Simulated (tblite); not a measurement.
# Geometry relaxation of C$_{3}$H$_{11}$BN$_{2}$ (part 1 of 4)

- system: C$_{3}$H$_{11}$BN$_{2}$
- method: GFN2-xTB geometry optimisation, gas phase (tblite 0.8.0)

It belongs to a series of runs on one base structure; here: H on B replaced by NHCH3.

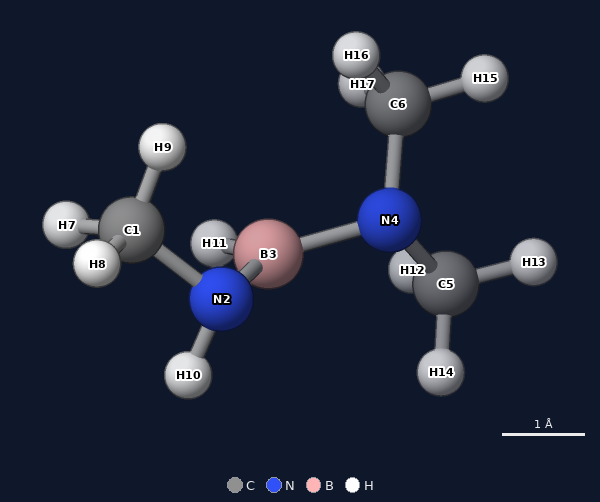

The input geometry (ball-and-stick view, seen at a tilt; atoms are numbered from 1 in the order of the input). Bond lengths as drawn: B–H 1.18 Å, B–N 1.53 to 1.55 Å, C–H 1.10 to 1.12 Å, C–N 1.47 to 1.48 Å and H–N 1.05 Å.

### Key numbers

```csv
quantity,value
outcome,converged
total energy,−521.3632 eV
hardware,"1 CPU thread, shared host"
wall time,1 s
peak memory,0.18 GiB
```

### Input file
```
{"job": {"kind": "relax", "xc": "GFN2-xTB", "basis": "xTB"}, "charge": 0, "multiplicity": 1}
C      2.582200     0.368100    -0.430300
N      1.501800    -0.599400    -0.660300
B      0.406900    -0.405000     0.383700
N     -1.023500    -0.047600    -0.096000
C     -1.960400    -1.093700     0.374400
C     -1.419200     1.253100     0.450500
H      3.022700     0.258600     0.579800
H      3.380200     0.216500    -1.178000
H      2.194200     1.404000    -0.556100
H      1.899000    -1.559300    -0.486000
H      0.633400    -0.507600     1.533900
H     -1.987200    -1.169300     1.480200
H     -2.989200    -0.861000     0.013400
H     -1.673500    -2.081200    -0.061700
H     -2.432600     1.533600     0.093000
H     -0.721800     2.045300     0.104800
H     -1.420100     1.256800     1.570700
```

The first line tells a small driver script what to run in tblite; the rest is the geometry in Å.

Launched with:
```bash
OMP_NUM_THREADS=1 python <driver script> task.json out
```

### Log
```
step      E/eV     max force
  0    -519.21879    1.986
  1    -519.36662    0.833
  2    -519.42661    0.377
  3    -519.44245    0.373
  4    -519.45975    0.208
  5    -519.46905    0.259
  6    -519.47965    0.374
  7    -519.48609    0.292
  8    -519.49038    0.182
  9    -519.49430    0.222
 10    -519.49979    0.339
 11    -519.50739    0.378
 12    -519.51889    0.370
 13    -519.53632    0.732
 14    -519.55971    1.373
 15    -519.60600    1.159
 16    -519.68425    1.962
 17    -519.84211    1.780
 18    -519.93533    1.684
 19    -520.06695    1.172
 20    -520.16384    0.691
 21    -520.23550    0.697
 22    -520.25649    0.356
 23    -520.27623    0.650
 24    -520.29114    0.563
 25    -520.31286    0.361
 26    -520.32493    0.389
 27    -520.34222    0.485
 28    -520.36020    0.501
 29    -520.38921    0.506
 30    -520.42117    0.450
 31    -520.44822    0.381
 32    -520.46533    0.345
 33    -520.47900    0.350
 34    -520.49816    0.339
 35    -520.51796    0.391
 36    -520.53719    0.360
 37    -520.55726    0.346
 38    -520.58047    0.373
 39    -520.59916    0.521
 40    -520.61179    0.531
 41    -520.63214    0.262
 42    -520.64347    0.251
 43    -520.65851    0.337
 44    -520.67709    0.303
 45    -520.69414    0.299
 46    -520.70524    0.264
 47    -520.71495    0.247
 48    -520.72657    0.263
 49    -520.73749    0.277
 50    -520.74480    0.207
 51    -520.74981    0.244
 52    -520.75516    0.167
 53    -520.75941    0.172
 54    -520.76194    0.142
 55    -520.76372    0.132
 56    -520.76656    0.131
 57    -520.77175    0.173
 58    -520.77809    0.188
 59    -520.78389    0.173
 60    -520.78826    0.232
 61    -520.79425    0.206
 62    -520.80322    0.259
 63    -520.82074    0.342
 64    -520.83094    0.343
 65    -520.84445    0.383
 66    -520.85854    0.395
 67    -520.87487    0.370
 68    -520.90000    0.330
 69    -520.88833    0.779
 70    -520.91844    0.489
 71    -520.93465    0.364
 72    -520.94953    0.284
 73    -520.98352    0.379
 74    -521.02528    0.443
 75    -521.05633    0.465
 76    -521.06648    0.425
 77    -521.07953    0.396
 78    -521.11276    0.475
 79    -521.14378    0.513
 80    -521.16491    0.350
 81    -521.18103    0.370
 82    -521.19507    0.471
 83    -521.20739    0.351
 84    -521.21954    0.265
 85    -521.23380    0.270
 86    -521.23998    0.268
 87    -521.24744    0.194
 88    -521.25309    0.178
 89    -521.25907    0.163
 90    -521.26452    0.179
 91    -521.26830    0.155
 92    -521.27150    0.162
 93    -521.27467    0.139
 94    -521.27962    0.173
 95    -521.28470    0.169
 96    -521.28951    0.149
 97    -521.29246    0.103
 98    -521.29394    0.083
 99    -521.29491    0.092
100    -521.29571    0.051
101    -521.29650    0.056
102    -521.29681    0.044
103    -521.29719    0.038
104    -521.29753    0.042
105    -521.29788    0.042
106    -521.29834    0.046
107    -521.29891    0.049
108    -521.29946    0.039
109    -521.29983    0.036
110    -521.30003    0.036
111    -521.30019    0.038
112    -521.30040    0.038
113    -521.30064    0.032
114    -521.30085    0.036
115    -521.30107    0.038
116    -521.30139    0.044
117    -521.30192    0.058
118    -521.30269    0.063
119    -521.30357    0.071
120    -521.30440    0.064
121    -521.30513    0.063
122    -521.30586    0.068
123    -521.30639    0.068
124    -521.30685    0.058
125    -521.30713    0.045
126    -521.30732    0.033
127    -521.30739    0.025
128    -521.30749    0.024
129    -521.30758    0.026
130    -521.30772    0.029
131    -521.30791    0.028
132    -521.30811    0.030
133    -521.30828    0.025
134    -521.30844    0.022
135    -521.30856    0.022
136    -521.30865    0.022
137    -521.30872    0.025
138    -521.30879    0.023
139    -521.30890    0.028
140    -521.30914    0.043
141    -521.30966    0.077
142    -521.31058    0.148
143    -521.31194    0.177
144    -521.31464    0.340
145    -521.31449    0.403
146    -521.32330    0.248
147    -521.32478    0.180
148    -521.33152    0.200
149    -521.33665    0.240
150    -521.34072    0.176
151    -521.33867    0.443
152    -521.34505    0.127
153    -521.34656    0.121
154    -521.34961    0.110
155    -521.35208    0.281
156    -521.35418    0.098
157    -521.35502    0.091
158    -521.35624    0.104
159    -521.35700    0.067
160    -521.35808    0.071
161    -521.35925    0.079
162    -521.36039    0.086
163    -521.36126    0.079
164    -521.36198    0.067
165    -521.36234    0.061
166    -521.36267    0.045
167    -521.36282    0.032
168    -521.36298    0.019
169    -521.36303    0.013
170    -521.36306    0.019
171    -521.36309    0.013
172    -521.36312    0.012
173    -521.36314    0.012
174    -521.36316    0.011
175    -521.36318    0.009
```

### Trajectory as extended XYZ (Å, eV, eV/Å), 48 of the 176 frames kept, from step=0 to step=175
```
17
Properties=species:S:1:pos:R:3:forces:R:3 step=0 energy=-519.21879
C     2.5822    0.3681   -0.4303    0.1480   0.1950  -0.1850
N     1.5018   -0.5994   -0.6603   -0.4660  -0.5740   1.5230
B     0.4069   -0.4050    0.3837   -0.6220   0.1730  -1.8780
N    -1.0235   -0.0476   -0.0960    0.8370  -0.5680   1.1470
C    -1.9604   -1.0937    0.3744   -0.0490  -0.0430  -0.5710
C    -1.4192    1.2531    0.4505    0.0370   0.3060   0.0030
H     3.0227    0.2586    0.5798   -0.0310   0.2540  -0.2350
H     3.3802    0.2165   -1.1780   -0.3300   0.0080   0.2540
H     2.1942    1.4040   -0.5561    0.1850  -0.7480   0.1410
H     1.8990   -1.5593   -0.4860   -0.4170   1.0940  -0.3920
H     0.6334   -0.5076    1.5339    0.0130   0.0120   0.1040
H    -1.9872   -1.1693    1.4802   -0.0020  -0.0540  -0.3150
H    -2.9892   -0.8610    0.0134    0.6810  -0.0240   0.2080
H    -1.6735   -2.0812   -0.0617   -0.0990   0.7930   0.3750
H    -2.4326    1.5336    0.0930    0.5020  -0.3210   0.1760
H    -0.7218    2.0453    0.1048   -0.3150  -0.5750   0.1680
H    -1.4201    1.2568    1.5707   -0.0710   0.0720  -0.5210
17
Properties=species:S:1:pos:R:3:forces:R:3 step=4 energy=-519.45975
C     2.5766    0.3580   -0.4248    0.0590   0.0920   0.0620
N     1.4813   -0.5871   -0.6044   -0.1080   0.0040  -0.1650
B     0.3788   -0.4026    0.3405    0.0770   0.0070   0.1640
N    -1.0012   -0.0615   -0.0502    0.0430  -0.0210  -0.1870
C    -1.9476   -1.0821    0.3682   -0.0450  -0.0720   0.0080
C    -1.4081    1.2413    0.4528    0.0070   0.0710   0.0420
H     3.0291    0.2826    0.5708    0.1250   0.0830   0.1300
H     3.3572    0.2057   -1.1714   -0.1040  -0.1620  -0.0390
H     2.1965    1.3680   -0.5490   -0.0770   0.0770   0.0010
H     1.8771   -1.5190   -0.5083   -0.1580   0.0050  -0.1160
H     0.6245   -0.5018    1.5102   -0.0550   0.0180   0.0710
H    -1.9906   -1.1784    1.4606   -0.0320  -0.0600   0.1830
H    -2.9527   -0.8481    0.0147    0.0370   0.1720  -0.0870
H    -1.6689   -2.0466   -0.0484    0.1260  -0.0150  -0.0530
H    -2.4063    1.5019    0.0960   -0.0190  -0.1850  -0.0930
H    -0.7263    2.0146    0.1077    0.1340  -0.0670  -0.0650
H    -1.4264    1.2672    1.5511   -0.0110   0.0530   0.1450
17
Properties=species:S:1:pos:R:3:forces:R:3 step=7 energy=-519.48609
C     2.5755    0.3594   -0.4129   -0.0070   0.0630  -0.0300
N     1.4669   -0.5702   -0.6067    0.0510  -0.0070   0.0660
B     0.3780   -0.4013    0.3525    0.0390   0.0490  -0.0840
N    -0.9959   -0.0652   -0.0525    0.0270  -0.0480   0.1520
C    -1.9428   -1.0816    0.3734   -0.0260  -0.0520  -0.0330
C    -1.4001    1.2359    0.4576   -0.0110   0.0290  -0.0260
H     3.0467    0.3029    0.5819   -0.0380  -0.0310  -0.0350
H     3.3351    0.1799   -1.1744   -0.0140  -0.0290   0.0230
H     2.1876    1.3661   -0.5462    0.0370   0.0960  -0.0020
H     1.8484   -1.5087   -0.5333   -0.1210  -0.0470  -0.1520
H     0.6139   -0.4963    1.5107    0.0360   0.0110   0.2900
H    -1.9964   -1.1895    1.4707   -0.0050   0.0170  -0.0340
H    -2.9352   -0.8202    0.0026   -0.0100   0.0000  -0.0080
H    -1.6504   -2.0389   -0.0518   -0.0030  -0.0380  -0.0230
H    -2.3991    1.4656    0.0842   -0.0140   0.0060  -0.0440
H    -0.7092    1.9961    0.0998    0.0220  -0.0010  -0.0120
H    -1.4299    1.2782    1.5607    0.0350  -0.0160  -0.0490
17
Properties=species:S:1:pos:R:3:forces:R:3 step=11 energy=-519.50739
C     2.5735    0.3706   -0.4095    0.0100  -0.1130   0.0020
N     1.4601   -0.5520   -0.5908   -0.1360   0.0040   0.0780
B     0.3896   -0.3916    0.3802    0.0070  -0.0620   0.3730
N    -0.9842   -0.0785   -0.0221    0.0380  -0.0080  -0.1210
C    -1.9426   -1.0908    0.3724    0.0250   0.0380   0.0130
C    -1.3947    1.2318    0.4535    0.0270  -0.0670  -0.0150
H     3.0496    0.3120    0.5808   -0.0010  -0.0080   0.0220
H     3.3181    0.1563   -1.1727    0.0930   0.1070  -0.0320
H     2.1946    1.3857   -0.5454    0.0900  -0.0980  -0.0220
H     1.7946   -1.5116   -0.6012   -0.0040   0.1510  -0.1450
H     0.6149   -0.4833    1.5656    0.0690   0.1100  -0.1620
H    -2.0056   -1.1978    1.4679   -0.0680  -0.0740   0.0070
H    -2.9238   -0.8026   -0.0097   -0.0170  -0.1130  -0.0020
H    -1.6404   -2.0429   -0.0603   -0.0910  -0.0040   0.0150
H    -2.3932    1.4409    0.0633    0.0570   0.0810   0.0070
H    -0.6927    1.9801    0.0895   -0.0620   0.0040  -0.0210
H    -1.4247    1.2859    1.5545   -0.0380   0.0530   0.0010
17
Properties=species:S:1:pos:R:3:forces:R:3 step=15 energy=-519.60600
C     2.5686    0.3616   -0.4014    0.1390  -0.0450   0.1250
N     1.4054   -0.5076   -0.4692    0.4950  -0.4030   0.1490
B     0.4291   -0.3806    0.5836   -0.0020  -0.1660  -1.1470
N    -0.9286   -0.1395    0.0761   -0.1640  -0.0910  -0.1490
C    -1.9354   -1.1129    0.3693   -0.2380  -0.2680   0.0470
C    -1.3630    1.1901    0.4296    0.0090   0.2370   0.1340
H     3.0533    0.3334    0.5753    0.2320  -0.1160   0.2100
H     3.2956    0.1204   -1.1719    0.0190  -0.1120  -0.0220
H     2.2661    1.4067   -0.5525   -0.1310  -0.2270  -0.0790
H     1.5789   -1.4171   -0.9174   -0.3730   1.0380   0.1020
H     0.6602   -0.3787    1.7271    0.2900   0.3860   0.3810
H    -2.0700   -1.2583    1.4459   -0.1350  -0.1470   0.2960
H    -2.8880   -0.7972   -0.0512   -0.1380  -0.0010  -0.0950
H    -1.6513   -2.0591   -0.0809    0.0130  -0.1530  -0.0090
H    -2.3418    1.3919   -0.0070   -0.0250  -0.0590  -0.0250
H    -0.6636    1.9246    0.0445    0.1580   0.0550  -0.1180
H    -1.4226    1.3343    1.5163   -0.1470   0.0750   0.1980
17
Properties=species:S:1:pos:R:3:forces:R:3 step=19 energy=-520.06695
C     2.6156    0.2892   -0.3414    0.2690   0.5520  -0.4640
N     1.4466   -0.5511   -0.3070   -0.0850  -0.5680  -0.4180
B     0.4446   -0.4229    0.6774    0.5690   0.5940  -0.3820
N    -0.9179   -0.2137    0.1257   -0.0800   0.0980   1.0310
C    -1.9657   -1.1668    0.3975   -0.1610  -0.1320  -0.2700
C    -1.3164    1.1604    0.4357   -0.2980  -0.0100  -0.2880
H     3.1226    0.3401    0.6171    0.1590  -0.3010   0.0140
H     3.2896    0.0706   -1.1757    0.1390  -0.6120   0.4200
H     2.3175    1.3164   -0.5780   -0.2210   0.2860   0.1750
H     1.2668   -0.9842   -1.2313   -0.2190   0.6940   0.9190
H     0.7735   -0.1451    1.8166   -0.2450  -0.1310  -0.7150
H    -2.1848   -1.3786    1.4691    0.0930   0.2510  -0.3670
H    -2.8700   -0.8160   -0.1114   -0.1300  -0.0700   0.2550
H    -1.6793   -2.0980   -0.0883    0.0300  -0.2020   0.1330
H    -2.2653    1.3297   -0.0733   -0.2230   0.0360   0.0110
H    -0.6144    1.8632   -0.0259    0.1140  -0.2000   0.3320
H    -1.4699    1.4188    1.5093    0.2910  -0.2860  -0.3880
17
Properties=species:S:1:pos:R:3:forces:R:3 step=22 energy=-520.25649
C     2.6376    0.3140   -0.3488   -0.0550  -0.2200   0.0160
N     1.4863   -0.5698   -0.3031   -0.1880   0.2120   0.1580
B     0.4652   -0.3787    0.6354   -0.0700   0.1150   0.1630
N    -0.9308   -0.2128    0.1825    0.1250  -0.0450  -0.3210
C    -1.9781   -1.1812    0.3868    0.1530   0.0700   0.0430
C    -1.3364    1.1614    0.4246   -0.0400  -0.1480   0.0320
H     3.1443    0.3134    0.6179    0.0250  -0.0070  -0.1360
H     3.3103    0.0148   -1.1487    0.1950  -0.1100   0.1190
H     2.2944    1.3313   -0.5678    0.1820   0.0730   0.0480
H     1.2324   -0.9195   -1.2096   -0.1340   0.1200  -0.3070
H     0.7667   -0.1333    1.7531    0.0720   0.1570  -0.0260
H    -2.1854   -1.3664    1.4526   -0.1110  -0.0350   0.0150
H    -2.8914   -0.8229   -0.0961   -0.0100  -0.0960   0.0430
H    -1.6770   -2.1208   -0.0772   -0.0270  -0.0230   0.0470
H    -2.2897    1.3329   -0.0742   -0.0730   0.0450  -0.0370
H    -0.6005    1.8484   -0.0027   -0.0350  -0.1330   0.0770
H    -1.4549    1.4013    1.4913   -0.0100   0.0260   0.0660
17
Properties=species:S:1:pos:R:3:forces:R:3 step=26 energy=-520.32493
C     2.6467    0.2812   -0.3446    0.1290   0.1120  -0.0800
N     1.4545   -0.5455   -0.3144    0.0240   0.3780   0.0890
B     0.4672   -0.3542    0.6578   -0.0070  -0.0020  -0.2030
N    -0.9246   -0.2306    0.1745   -0.1760   0.0180   0.2080
C    -1.9717   -1.1951    0.3929   -0.1090  -0.1040   0.0000
C    -1.3444    1.1372    0.4238   -0.0210   0.0770  -0.0320
H     3.1694    0.2961    0.6097   -0.1380  -0.1770   0.1080
H     3.3483   -0.0412   -1.1144   -0.0480  -0.1030   0.0010
H     2.3405    1.3155   -0.5601    0.2630  -0.0390  -0.0730
H     1.1478   -0.7627   -1.2513   -0.0700  -0.0380  -0.0260
H     0.8010   -0.0490    1.7484   -0.0360   0.0020   0.0040
H    -2.2238   -1.3888    1.4500    0.1290   0.0830   0.0340
H    -2.8888   -0.8483   -0.0938    0.0380  -0.0120  -0.0440
H    -1.6856   -2.1417   -0.0635    0.0680  -0.0570   0.0240
H    -2.2894    1.3255   -0.0917    0.0130  -0.0270   0.0380
H    -0.5921    1.8056    0.0054    0.0040   0.0620  -0.0230
H    -1.4620    1.4083    1.4873   -0.0620  -0.1720  -0.0240
17
Properties=species:S:1:pos:R:3:forces:R:3 step=30 energy=-520.42117
C     2.6954    0.2624   -0.3627   -0.0940  -0.0640   0.2190
N     1.3875   -0.3612   -0.3713    0.1620   0.0240   0.2980
B     0.4555   -0.2876    0.6493    0.0360   0.1580   0.2300
N    -0.9542   -0.2527    0.2048    0.2860  -0.0350  -0.2230
C    -1.9800   -1.2417    0.4069    0.1610   0.1910   0.0890
C    -1.3727    1.1169    0.4174    0.0160  -0.1360   0.0870
H     3.1389    0.1935    0.6298   -0.1200  -0.0490   0.0800
H     3.4010   -0.1829   -1.0617   -0.1590  -0.0480  -0.1830
H     2.5481    1.3217   -0.5823    0.3390   0.1110  -0.1880
H     1.0165   -0.5556   -1.2833    0.1240  -0.0150  -0.3500
H     0.8223    0.0539    1.7411   -0.1930  -0.2740  -0.3010
H    -2.2303   -1.3850    1.4670   -0.0590  -0.1510   0.1160
H    -2.8783   -0.8974   -0.1061   -0.1320  -0.1050  -0.0650
H    -1.6659   -2.1936   -0.0273    0.0140   0.0860   0.1180
H    -2.3055    1.3120   -0.1086   -0.0730   0.0270  -0.0400
H    -0.5880    1.7621    0.0203   -0.1510   0.1220   0.0040
H    -1.4972    1.3472    1.4831   -0.1550   0.1580   0.1100
```

Hardware: one thread of Arm Neoverse V1. The machine was shared with other jobs.
